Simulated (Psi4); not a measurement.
**Single-point calculation, with input and output: CH₄F₂Si**

- system: CH₄F₂Si, SMILES C[SiH](F)F
- method: B2PLYP/pcseg-2, RKS (Psi4 1.11)

The geometry comes from this level: PBE0-D4/def2-TZVP.

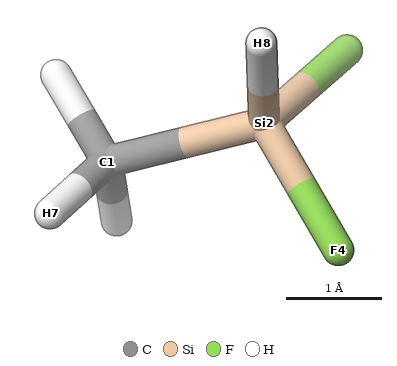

The structure (stick view, seen at a tilt; atoms are numbered from 1 in the order of the input).

The input (calc.in)
```
memory 1600 mb

molecule m {
  0 1
  C     -0.387100     0.881700    -0.174700
  Si     0.329300    -0.775200     0.180600
  F      1.916300    -0.678300     0.226700
  F     -0.035400    -1.783900    -0.994000
  H     -0.013400     1.269000    -1.125400
  H     -0.122700     1.591000     0.613300
  H     -1.476800     0.824400    -0.231400
  H     -0.118100    -1.385700     1.449000
  symmetry c1
}

set globals {
  basis pcseg-2
  puream true
  scf_type df
  dft_radial_points 99
  dft_spherical_points 590
  num_frozen_docc 8
}

e_tot, wfn = energy('b2plyp', return_wfn=True)
print_variables()
```

Launch command:
```bash
psi4 calc.in calc.out -n 1
```

Log
```
Psi4 1.11 release

   => Loading Basis Set <=

    Name: PCSEG-2
    Role: ORBITAL
    Keyword: BASIS

         ---------------------------------------------------------
                                   SCF
                              RKS Reference
                        1 Threads,   1525 MiB Core
         ---------------------------------------------------------

  ==> Geometry <==

    Molecular point group: c1
    Full point group: C1

    Geometry (in Angstrom), charge = 0, multiplicity = 1:

       Center              X                  Y                   Z               Mass
    ------------   -----------------  -----------------  -----------------  -----------------
         C           -0.857280327725     1.559322973736    -0.041656687209    12.000000000000
         SI          -0.140880327725    -0.097577026264     0.313643312791    27.976926534650
         F            1.446119672275    -0.000677026264     0.359743312791    18.998403162730
         F           -0.505580327725    -1.106277026264    -0.860956687209    18.998403162730
         H           -0.483580327725     1.946622973736    -0.992356687209     1.007825032230
         H           -0.592880327725     2.268622973736     0.746343312791     1.007825032230
         H           -1.946980327725     1.502022973736    -0.098356687209     1.007825032230
         H           -0.588280327725    -0.708077026264     1.582043312791     1.007825032230

  Running in c1 symmetry.

  Rotational constants: A =      0.22612  B =      0.20293  C =      0.12434 [cm^-1]
  Rotational constants: A =   6778.84478  B =   6083.67208  C =   3727.58435 [MHz]
  Nuclear repulsion =  183.047944540804366

  Charge       = 0
  Multiplicity = 1
  Electrons    = 42
  Nalpha       = 21
  Nbeta        = 21

  ==> Algorithm <==

  SCF Algorithm Type is DF.
  DIIS enabled.
  MOM disabled.
  Fractional occupation disabled.
  Guess Type is SAD.
  Energy threshold   = 1.00e-06
  Density threshold  = 1.00e-06
  Integral threshold = 1.00e-12

  ==> Primary Basis <==

  Basis Set: PCSEG-2
    Blend: PCSEG-2
    Number of shells: 66
    Number of basis functions: 180
    Number of Cartesian functions: 204
    Spherical Harmonics?: true
    Max angular momentum: 3

  ==> DFT Potential <==

   => LibXC <=

    Version 7.1.2

   => Composite Functional: B2PLYP <=

    B2PLYP Double Hybrid Exchange-Correlation Functional

    Deriv               =              1
    GGA                 =           TRUE
    Meta                =          FALSE

    Exchange Hybrid     =           TRUE
    MP2 Hybrid          =           TRUE

   => Exchange Functionals <=

    0.4700     XC_GGA_X_B88

   => Exact (HF) Exchange <=

    0.5300               HF

   => Correlation Functionals <=

    0.7300     XC_GGA_C_LYP

   => MP2 Correlation <=

    0.2700       MP2

   => LibXC Density Thresholds  <==

    XC_GGA_C_LYP:  1.00E-14
    XC_GGA_X_B88:  1.00E-15

   => Molecular Quadrature <=

    Radial Scheme          =       TREUTLER
    Pruning Scheme         =           NONE
    Nuclear Scheme         =       TREUTLER

    Blocking Scheme        =         OCTREE
    BS radius alpha        =              1
    Pruning alpha          =              1
    Radial Points          =             99
    Spherical Points       =            590
    Total Points           =         445994
    Total Blocks           =           3208
    Max Points             =            256
    Max Functions          =            178
    Weights Tolerance      =       1.00E-15

   => Loading Basis Set <=

    Name: (PCSEG-2 AUX)
    Role: JKFIT
    Keyword: DF_BASIS_SCF

  ==> Integral Setup <==

  DFHelper Memory: AOs need 0.109 GiB; user supplied 0.109 GiB.
  SCF_SUBTYPE=INCORE selected. In-core MEM_DF algorithm will be used.
  Using in-core AOs.

  ==> MemDFJK: Density-Fitted J/K Matrices <==

    J tasked:                   Yes
    K tasked:                   Yes
    wK tasked:                   No
    Memory [MiB]:               111
    Algorithm:                 Core
    Schwarz Cutoff:           1E-12
    Mask sparsity (%):       2.4136
    Fitting Condition:        1E-10

   => Auxiliary Basis Set <=

  Basis Set: (PCSEG-2 AUX)
    Blend: DEF2-UNIVERSAL-JKFIT
    Number of shells: 137
    Number of basis functions: 429
    Number of Cartesian functions: 510
    Spherical Harmonics?: true
    Max angular momentum: 4

  Cached 50.0% of DFT collocation blocks in 0.821 [GiB].

  Minimum eigenvalue in the overlap matrix is 1.8868414839E-03.
  Reciprocal condition number of the overlap matrix is 2.4652098394E-04.
    Using symmetric orthogonalization.

  ==> Pre-Iterations <==

  SCF Guess: Superposition of Atomic Densities via on-the-fly atomic UHF (no occupation information).

   -------------------------
    Irrep   Nso     Nmo
   -------------------------
     A        180     180
   -------------------------
    Total     180     180
   -------------------------

  ==> Iterations <==

                           Total Energy        Delta E     RMS |[F,P]|

   @DF-RKS iter SAD:  -528.66565922945961   -5.28666e+02   0.00000e+00
   @DF-RKS iter   1:  -529.23254565518528   -5.66886e-01   4.00405e-03 ADIIS/DIIS
   @DF-RKS iter   2:  -529.28774753914649   -5.52019e-02   3.53385e-03 ADIIS/DIIS
   @DF-RKS iter   3:  -529.44031525772300   -1.52568e-01   3.36749e-04 ADIIS/DIIS
   @DF-RKS iter   4:  -529.44129617821318   -9.80920e-04   1.24773e-04 ADIIS/DIIS
   @DF-RKS iter   5:  -529.44150802526417   -2.11847e-04   1.65893e-05 DIIS
   @DF-RKS iter   6:  -529.44151248064748   -4.45538e-06   2.87234e-06 DIIS
   @DF-RKS iter   7:  -529.44151264385323   -1.63206e-07   5.83646e-07 DIIS
  Energy and wave function converged.

  ==> Post-Iterations <==

   Electrons on quadrature grid:
      Ntotal   =   42.0000008621 ; deviation = 8.621e-07

    Orbital Energies [Eh]
    ---------------------

    Doubly Occupied:

       1A    -67.253345     2A    -25.348879     3A    -25.348874
       4A    -10.612229     5A     -5.676414     6A     -3.932587
       7A     -3.931197     8A     -3.929169     9A     -1.371662
      10A     -1.353268    11A     -0.828838    12A     -0.658743
      13A     -0.590968    14A     -0.570895    15A     -0.560586
      16A     -0.533926    17A     -0.519267    18A     -0.495066
      19A     -0.484892    20A     -0.469704    21A     -0.395776

    Virtual:

      22A      0.047595    23A      0.070203    24A      0.075736
      25A      0.094927    26A      0.106658    27A      0.113336
      28A      0.155559    29A      0.191958    30A      0.212110
      31A      0.220331    32A      0.254588    33A      0.271323
      34A      0.290253    35A      0.328138    36A      0.389770
      37A      0.393456    38A      0.403180    39A      0.432404
      40A      0.489218    41A      0.496309    42A      0.520222
      43A      0.538761    44A      0.555839    45A      0.634850
      46A      0.662356    47A      0.698453    48A      0.706564
      49A      0.724269    50A      0.767226    51A      0.825987
      52A      0.860918    53A      0.871735    54A      0.958457
      55A      0.996981    56A      1.000724    57A      1.033719
      58A      1.041372    59A      1.044234    60A      1.062116
      61A      1.133650    62A      1.159646    63A      1.164209
      64A      1.265615    65A      1.281041    66A      1.293238
      67A      1.317467    68A      1.323476    69A      1.392744
      70A      1.482448    71A      1.511610    72A      1.536550
      73A      1.616969    74A      1.662586    75A      1.720339
      76A      1.764798    77A      1.786286    78A      1.821828
      79A      1.857131    80A      1.880620    81A      1.891162
      82A      1.950546    83A      2.012098    84A      2.048273
      85A      2.079799    86A      2.157430    87A      2.218995
      88A      2.258037    89A      2.343508    90A      2.368188
      91A      2.449339    92A      2.491955    93A      2.538241
      94A      2.548530    95A      2.604681    96A      2.642668
      97A      2.694951    98A      2.734035    99A      3.110295
     100A      3.117327   101A      3.165381   102A      3.203196
     103A      3.359608   104A      3.373533   105A      3.375788
     106A      3.397464   107A      3.409172   108A      3.482392
     109A      3.540838   110A      3.563443   111A      3.630615
     112A      3.654999   113A      3.771311   114A      3.793869
     115A      3.823028   116A      3.924479   117A      3.947305
     118A      3.959602   119A      3.983019   120A      3.996726
     121A      4.185810   122A      4.186440   123A      4.260239
     124A      4.282293   125A      4.333307   126A      4.357834
     127A      4.377898   128A      4.472418   129A      4.494689
     130A      4.505732   131A      4.527824   132A      4.529571
     133A      4.534447   134A      4.542351   135A      4.554686
     136A      4.566170   137A      4.628604   138A      4.640073
     139A      4.661145   140A      4.664893   141A      4.702446
     142A      4.723733   143A      4.730621   144A      4.788899
     145A      4.813638   146A      4.835838   147A      4.835987
     148A      4.852242   149A      4.857416   150A      4.913343
     151A      4.932943   152A      5.007819   153A      5.027302
     154A      5.064556   155A      5.179064   156A      5.288066
     157A      5.297401   158A      5.387073   159A      5.578718
     160A      5.715736   161A      5.758425   162A      5.837254
     163A      5.839243   164A      5.927976   165A      5.960580
     166A      5.965053   167A      5.992867   168A      6.270061
     169A      6.276234   170A      7.763405   171A      7.774726
     172A      7.788228   173A      7.814940   174A      8.074975
     175A      8.117863   176A      8.124599   177A      8.184187
     178A      8.320073   179A      8.405005   180A     16.038268

    Final Occupation by Irrep:
              A
    DOCC [    21 ]
    NA   [    21 ]
    NB   [    21 ]

  @DF-RKS Final Energy:  -529.44151264385323

   => Energetics <=

    Nuclear Repulsion Energy =            183.0479445408043659
    One-Electron Energy =               -1098.4682935278003697
    Two-Electron Energy =                 409.3823164930032590
    DFT Exchange-Correlation Energy =     -23.4034801498604637
    Empirical Dispersion Energy =           0.0000000000000000
    VV10 Nonlocal Energy =                  0.0000000000000000
    Total Energy =                       -529.4415126438532297

Computation Completed

Properties will be evaluated at   0.000000,   0.000000,   0.000000 [a0]

Properties computed using the SCF density matrix

 Multipole Moments:

 ------------------------------------------------------------------------------------
     Multipole            Electronic (a.u.)      Nuclear  (a.u.)        Total (a.u.)
 ------------------------------------------------------------------------------------

 L = 1.  Multiply by 2.5417464519 to convert [e a0] to [Debye]
 Dipole X            :          3.7252596           -4.2762117           -0.5509521
 Dipole Y            :         -5.1088396            5.7380870            0.6292474
 Dipole Z            :         -1.3289520            1.6399405            0.3109885
 Magnitude           :                                                    0.8923084

 ------------------------------------------------------------------------------------

	total time  =         31 seconds =       0.52 minutes

   => Loading Basis Set <=

    Name: (PCSEG-2 AUX)
    Role: RIFIT
    Keyword: DF_BASIS_MP2

	 --------------------------------------------------------
	                          DF-MP2
	      2nd-Order Density-Fitted Moller-Plesset Theory
	              RMP2 Wavefunction,   1 Threads

	 --------------------------------------------------------

   => Auxiliary Basis Set <=

  Basis Set: (PCSEG-2 AUX)
    Blend: DEF2-TZVPP-RI
    Number of shells: 139
    Number of basis functions: 471
    Number of Cartesian functions: 582
    Spherical Harmonics?: true
    Max angular momentum: 4

	 --------------------------------------------------------
	                 NBF =   180, NAUX =   471
	 --------------------------------------------------------
	   CLASS    FOCC     OCC    AOCC    AVIR     VIR    FVIR
	   PAIRS       8      21      13     159     159       0
	 --------------------------------------------------------

	-----------------------------------------------------------
	 ==================> DF-MP2 Energies <====================
	-----------------------------------------------------------
	 Reference Energy          =    -529.4415126438532297 [Eh]
	 Singles Energy            =      -0.0000000000000000 [Eh]
	 Same-Spin Energy          =      -0.2299817097513114 [Eh]
	 Opposite-Spin Energy      =      -0.6989525701632064 [Eh]
	 Correlation Energy        =      -0.9289342799145178 [Eh]
	 Total Energy              =    -530.3704469237677586 [Eh]
	-----------------------------------------------------------
	 ================> DF-SCS-MP2 Energies <==================
	-----------------------------------------------------------
	 SCS Same-Spin Scale       =       0.3333333333333333 [-]
	 SCS Opposite-Spin Scale   =       1.2000000000000000 [-]
	 SCS Same-Spin Energy      =      -0.0766605699171038 [Eh]
	 SCS Opposite-Spin Energy  =      -0.8387430841958478 [Eh]
	 SCS Correlation Energy    =      -0.9154036541129515 [Eh]
	 SCS Total Energy          =    -530.3569162979662224 [Eh]
	-----------------------------------------------------------

    B2PLYP Energy Summary
    ---------------------
    DFT Reference Energy                  =  -529.4415126438532297
    Scaled MP2 Correlation                =    -0.2508122555769198
    @Final double-hybrid DFT total energy =  -529.6923248994301048

	total time  =          1 seconds =       0.02 minutes

  Variable Map:
  ----------------------------------------------------------------------------
  "B2PLYP DOUBLE-HYBRID CORRECTION ENERGY" =>      -0.250812255577
  "B2PLYP TOTAL ENERGY"                    =>    -529.692324899430
  "CURRENT ENERGY"                         =>    -529.692324899430
  "CURRENT REFERENCE ENERGY"               =>    -529.441512643853
  "DD SOLVATION ENERGY"                    =>       0.000000000000
  "DFT FUNCTIONAL TOTAL ENERGY"            =>    -529.441512643853
  "DFT TOTAL ENERGY"                       =>    -529.692324899430
  "DFT VV10 ENERGY"                        =>       0.000000000000
  "DFT XC ENERGY"                          =>     -23.403480149860
  "DOUBLE-HYBRID CORRECTION ENERGY"        =>      -0.250812255577
  "GRID ELECTRONS ALPHA"                   =>      21.000000431053
  "GRID ELECTRONS BETA"                    =>      21.000000431053
  "GRID ELECTRONS TOTAL"                   =>      42.000000862105
  "NUCLEAR REPULSION ENERGY"               =>     183.047944540804
  "ONE-ELECTRON ENERGY"                    =>   -1098.468293527800
  "PCM POLARIZATION ENERGY"                =>       0.000000000000
  "PE ENERGY"                              =>       0.000000000000
  "SCF ITERATION ENERGY"                   =>    -529.441512643853
  "SCF ITERATIONS"                         =>       7.000000000000
  "SCF TOTAL ENERGY"                       =>    -529.441512643853
  "TWO-ELECTRON ENERGY"                    =>     409.382316493003
  "XC GRID RADIAL POINTS"                  =>      99.000000000000
  "XC GRID SPHERICAL POINTS"               =>     590.000000000000
  "XC GRID TOTAL POINTS"                   =>  445994.000000000000

  Array Variable Map:
  ----------------------------------------------------------------------------
  "CURRENT DIPOLE"                         =>      -0.550952097192 ... 0.310988471327 1 by 3
  "SCF DIPOLE"                             =>      -0.550952097192 ... 0.310988471327 1 by 3
  "SCF TOTAL ENERGIES"                     =>    -528.665659229460 ... -529.441512643853 1 by 8

    Psi4 run time: 0:00:31.64
```

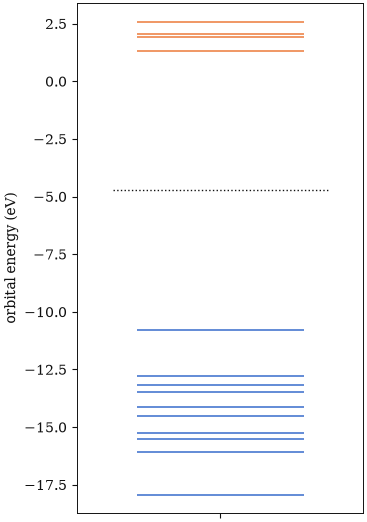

Orbital energies near the frontier; the dotted line parts filled from empty levels, and levels within 0.02 eV of each other stand side by side. Highest filled −10.77 eV, lowest empty 1.30 eV, 12.07 eV apart.

Results in brief

| quantity | value |
| --- | --- |
| outcome | converged |
| total energy | −529.692325 hartree |
| SCF energy | −529.441513 hartree |
| basis functions | 180 |
| HOMO | −10.77 eV |
| LUMO | 1.30 eV |
| hardware | 1 thread of Intel Xeon @ 2.60GHz (Ice Lake), 24 GiB of memory available, shared host |
| wall time | 33 s |
| peak memory | 1.2 GiB |
